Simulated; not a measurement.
A series of calculations on CH7BO

## 1. Relaxation

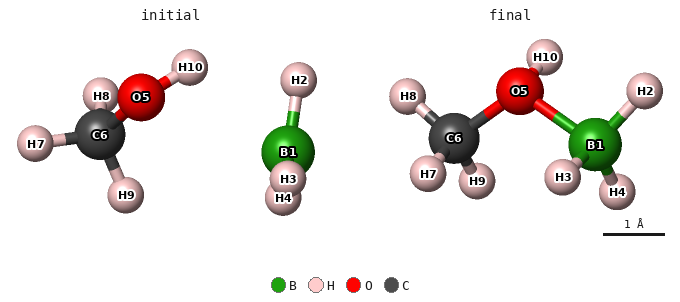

The structure of CH7BO before (left) and after (right) a relaxation, at one scale.

The picture is a ball-and-stick view, seen at a tilt.

The run was meant to prepare an end point of a later path (reaction) calculation, from a guessed geometry; whether the relaxed structure still is that end point isn't judged here.

The calculation used RKS PBE/def2-SVP.

Input
```yaml
crystal:
  periodic: [false, false, false]
  atoms:
    - { symbol: B, position_ang: [0.078615, 0.420871, 0.01119] }
    - { symbol: H, position_ang: [-0.096525, 0.441958, 1.202476] }
    - { symbol: H, position_ang: [1.16691, 0.719313, -0.44329] }
    - { symbol: H, position_ang: [-0.864891, 0.18324, -0.720038] }
    - { symbol: O, position_ang: [0.330827, -2.07092, 0.685913] }
    - { symbol: C, position_ang: [-0.609388, -2.930741, 0.035739] }
    - { symbol: H, position_ang: [-0.090041, -3.877126, -0.215494] }
    - { symbol: H, position_ang: [-1.475988, -3.179256, 0.687702] }
    - { symbol: H, position_ang: [-0.998205, -2.494044, -0.910142] }
    - { symbol: H, position_ang: [-0.158914, -1.421396, 1.255543] }
basis:
  gaussian: { orbitals: def2-SVP }
hamiltonian:
  xc: pbe
relax:
  f_tol: 0.03
  max_steps: 50
```

Command:
```bash
dft run input.yaml --threads 1 --pin off --max-ram 2048MiB --backend cpu --events-out ev --progress --plain --runs-dir out
```

Describe what moved and what it gained.

The largest move after the best rigid fit is that of H7, 1.21 Å. By element the largest moves are H 1.21 Å, O 0.76 Å, B 0.56 Å, C 0.28 Å. Near-neighbour distances that change, for instance: B1–O5 2.594 → 1.658 Å, B1–H2 1.204 → 1.228 Å, O5–H10 0.993 → 0.977 Å, O5–C6 1.430 → 1.442 Å. New bonds form, among them: B1–O5 (2.59 → 1.66 Å). Among the angles between lasting bonds that change: H3–B1–H4 121.1° → 114.7°, H2–B1–H3 119.7° → 115.1°, H2–B1–H4 119.0° → 114.7°. Among other motions, groups turn about O5–C6 by about 25°. The energy falls by 76.8 kJ/mol in 11 geometry steps. Largest force component: 0.69 eV/Å at the start, 0.016 eV/Å at the end.

## 2. Relaxation

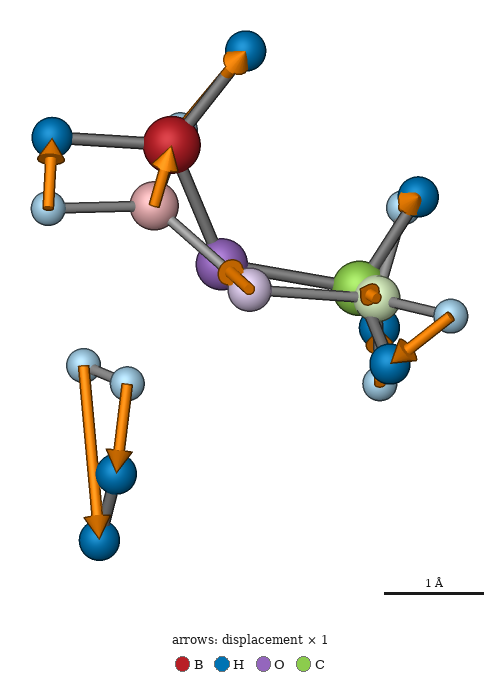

This is a relaxation of CH7BO. The starting structure is drawn faded, the final one solid; orange arrows show the displacements, at their true length. The two geometries are superimposed by the best rigid fit.

The picture is a ball-and-stick view, seen at a tilt.

The run was meant to prepare an end point of a later path (reaction) calculation, from a guessed geometry; whether the relaxed structure still is that end point isn't judged here.

The calculation used RKS PBE/def2-SVP. (no spin polarisation; force threshold 0.03 eV/Å; at most 50 steps)

Atoms of which element are displaced furthest, and by how much?

Hydrogen: up to 1.79 Å, against 0.77 Å for oxygen.

What did the optimiser do to the structure, and how much energy did it gain?

The atom that moves furthest after the best rigid fit is an H atom (1.79 Å). Largest moves by element: H 1.79 Å, O 0.77 Å, B 0.66 Å, C 0.30 Å. Some distances before and after: H–H 0.722 → 0.770 Å, B–O 1.380 → 1.350 Å. Among other motions, groups turn about C–O by about 25°. Over 36 accepted moves (47 points after the start) the energy falls by 23.3 kJ/mol. Largest force component: 1.6 eV/Å at the start, 0.018 eV/Å at the end. The line search rejected the trial steps at points 3, 9, 18, 24, 30, 31, 33, 34 and more of the run, counted from 0. The forces were under the threshold at step 35 (counted from 0), but the run went on from there. The run took 46 s on 1 thread of Intel(R) Xeon(R) 6975P-C (Granite Rapids), with other jobs on the host, peak memory 0.14 GiB.

## 3. Path

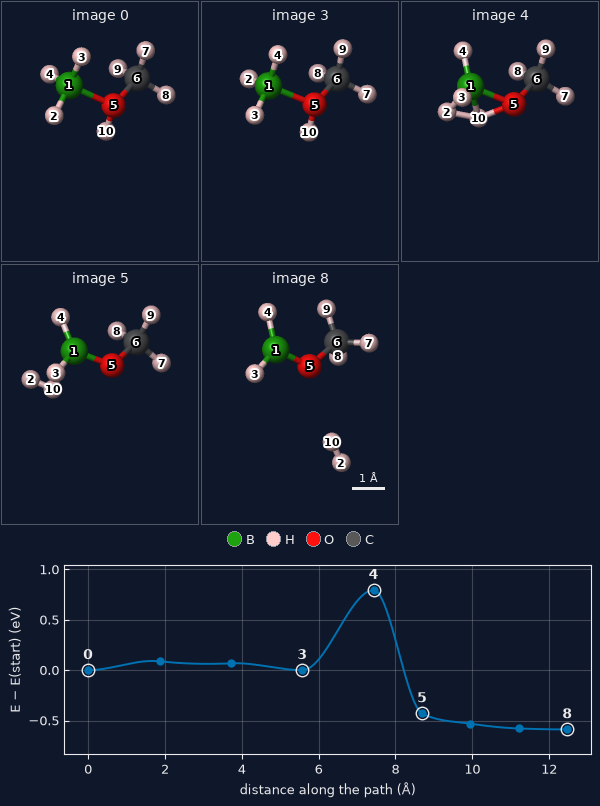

NEB run on CH₇BO. Images are numbered from 0 (start) to 8 (end). A ball-and-stick model, seen from a free direction.

Method: RKS PBE/def2-SVP. Settings: 7 movable images; climbing image; force threshold 0.03 eV/Å; iteration limit 60; starting path through a guess of the saddle point.

Describe the mechanism and the energy profile.

Answer. The path has more than one stage, and so few images may leave a stage unresolved. Breaking: B1–H2 (1.23 → 1.37 at the top → 4.37 Å), O5–H10 (0.98 → 1.29 at the top → 2.55 Å). Forming: H2–H10 (2.39 → 1.03 at the top → 0.77 Å). The energy climbs by 0.80 eV to image 4 and then falls by 1.38 eV, so the end point sits at −0.59 eV. The profile has 2 maxima (images 1, 4) with a dip at image 3 (0.00 eV), so the process runs in steps. The band converged in 30 iterations. The largest component of the band force went from 11 to 0.011 eV/Å. The climbing image converged on the top of the path. Its vibrational analysis gives one imaginary mode (1135i cm⁻¹), as a transition state must have.
